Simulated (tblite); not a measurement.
## Frequency calculation, with input and output: CH3FSZn

- system: CH3FSZn
- method: GFN1-xTB, R-SCC (tblite 0.8.0)

The geometry was optimised with GFN1-xTB.

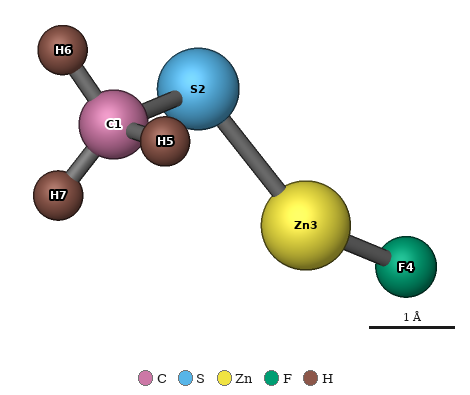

The structure as given in the input (ball-and-stick view, seen at a tilt; atoms are numbered from 1 in the order of the input). Sticks mark near contacts. Bond lengths as drawn: C–H 1.09 Å, C–S 1.81 Å, F–Zn 1.71 Å and S–Zn 2.14 Å.

Input file (run.py):
```python
"""GFN1-xTB harmonic vibrations"""
import json
import numpy as np
from tblite.interface import Calculator
from tblite.interface import symbols_to_numbers
from ase.data import atomic_masses

symbols = list(map(str, np.loadtxt("geom.xyz", skiprows=2, usecols=0, dtype=str, ndmin=1)))
numbers = np.array(symbols_to_numbers(symbols))
positions = np.loadtxt("geom.xyz", skiprows=2, usecols=(1, 2, 3), ndmin=2) / 0.529177210903

calc = Calculator("GFN1-xTB", numbers, positions, charge=0, uhf=0)
calc.set("verbosity", 0)
calc.set("accuracy", 0.01)
res = calc.singlepoint()
h = 0.005  # bohr
n = positions.size
H, D = np.zeros((n, n)), np.zeros((n, 3))
for a in range(n):
    g, d = [], []
    for sign in (1, -1):
        x = positions.ravel().copy()
        x[a] += sign * h
        calc.update(x.reshape(-1, 3))
        y = calc.singlepoint()
        g.append(y.get('gradient').ravel())
        d.append(y.get('dipole'))
    H[a], D[a] = (g[0] - g[1]) / (2 * h), (d[0] - d[1]) / (2 * h)
mass = np.repeat(atomic_masses[numbers], 3)
H = (H + H.T) / 2 / np.sqrt(np.outer(mass, mass))
# project out translations and rotations
com = positions - atomic_masses[numbers] @ positions / atomic_masses[numbers].sum()
T = [np.tile(v, len(numbers)) for v in np.eye(3)] + [np.cross(com, v).ravel() for v in np.eye(3)]
U, sv, _ = np.linalg.svd((np.array(T) * np.sqrt(mass)).T)
Q = U[:, (sv > 1e-3 * sv.max()).sum():]
w, V = np.linalg.eigh(Q.T @ H @ Q)
freq = np.sign(w) * np.sqrt(np.abs(w)) * 5140.487
inten = (((Q @ V).T / np.sqrt(mass)) @ D) ** 2
inten = inten.sum(axis=1) * 974.88
print(f"E = {res.get('energy'):.8f} Eh, max gradient {np.abs(res.get('gradient')).max():.2e} Eh/bohr")
print("mode   frequency/cm^-1   IR/(km/mol)")
for i, (v, s) in enumerate(zip(freq, inten), 1):
    print(f"{i:4d} {v:14.2f} {s:14.3f}")
zpe = freq[freq > 0].sum() / 2 / 219474.63
print(f"imaginary modes: {(freq < -10).sum()}, zero-point energy {zpe:.6f} Eh = {zpe * 2625.4996:.4f} kJ/mol")
out = {k: np.asarray(res.get(k)).tolist() for k in ("energy", "gradient", "charges", "dipole", "orbital-energies", "orbital-occupations")}
out.update(symbols=symbols, positions=(positions * 0.529177210903).tolist(), frequencies=freq.tolist(), intensities=inten.tolist(), zpe=zpe)
json.dump(out, open("results.json", "w"))
```

File geom.xyz:
```
7

C     -0.548215     1.089884    -0.274333
S      0.824940     0.251274     0.561598
Zn     0.697563    -1.866490     0.311751
F      1.465074    -3.344121     0.698686
H     -1.513267     0.801486     0.136088
H     -0.387547     2.149705    -0.085448
H     -0.538548     0.918262    -1.348342
```

Machine: 1 thread of Intel Xeon @ 2.50GHz (Skylake/Cascade Lake), 189 GiB of memory available, shared host.

Launch command:
```bash
python run.py
```

Output:
```
E = -13.39230103 Eh, max gradient 2.93e-05 Eh/bohr
mode   frequency/cm^-1   IR/(km/mol)
   1          48.93         14.574
   2          55.02         11.810
   3          85.14          4.440
   4         158.53          8.305
   5         367.04          6.645
   6         467.06        117.010
   7         770.37          9.400
   8         959.68         11.716
   9         963.57          8.540
  10        1326.42          0.510
  11        1457.65          8.746
  12        1458.53         10.494
  13        3046.53         16.982
  14        3091.63          8.949
  15        3093.77          5.308
imaginary modes: 0, zero-point energy 0.039526 Eh = 103.7753 kJ/mol
```

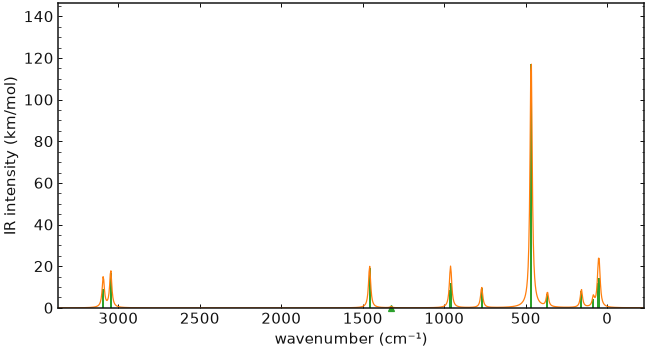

Harmonic infrared spectrum, unscaled: sticks (degenerate modes added up, dark ones marked on the axis) with a Lorentzian envelope of 16 cm⁻¹ full width, scaled to the tallest stick. 15 modes from 49 to 3094 cm⁻¹, none imaginary. The strongest line is at 467 cm⁻¹ (117 km/mol). All modes, in cm⁻¹ (km/mol): 49 (14.6), 55 (11.8), 85 (4.4), 159 (8.3), 367 (6.6), 467 (117), 770 (9.4), 960 (11.7), 964 (8.5), 1326 (0.5), 1458 (8.7), 1459 (10.5), 3047 (17.0), 3092 (8.9), 3094 (5.3).

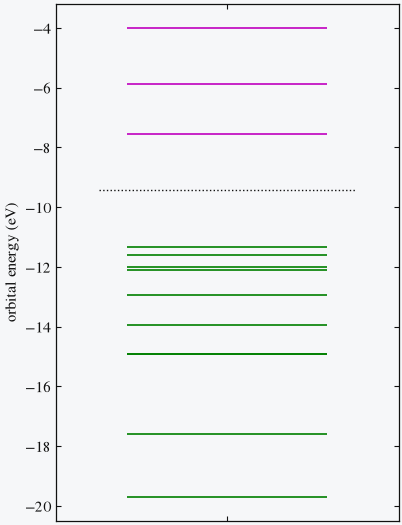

Orbital energies near the frontier; the dotted line parts filled from empty levels, and levels within 0.02 eV of each other stand side by side. Highest filled −11.32 eV, lowest empty −7.56 eV, 3.76 eV apart.

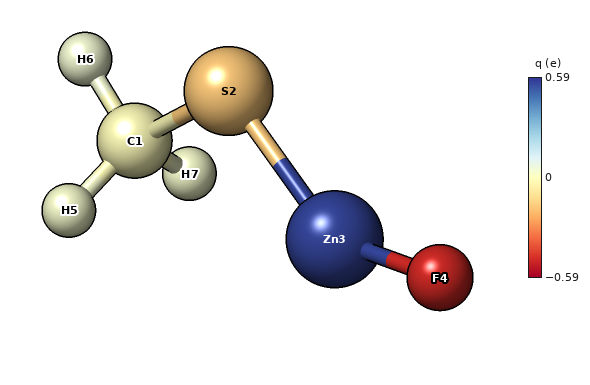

Mulliken charges, as the colour of each atom (ball-and-stick view, seen at a tilt; atoms are numbered from 1 in the order of the input). By element: C −0.01, S −0.17, Zn +0.56, F −0.48 and H +0.03 to +0.04 e.

Key numbers:

| quantity | value |
| --- | --- |
| outcome | converged |
| total energy | −13.392301 hartree |
| basis functions | 27 |
| largest force | 0.002 eV/Å |
| HOMO | −11.32 eV |
| LUMO | −7.56 eV |
| zero-point energy | 0.039526 hartree |
| dipole moment | 4.78 D |
| wavenumbers, lowest and highest | 49 and 3094 cm⁻¹ |
| wall time | 1.2 s |
| peak memory | 0.067 GiB |
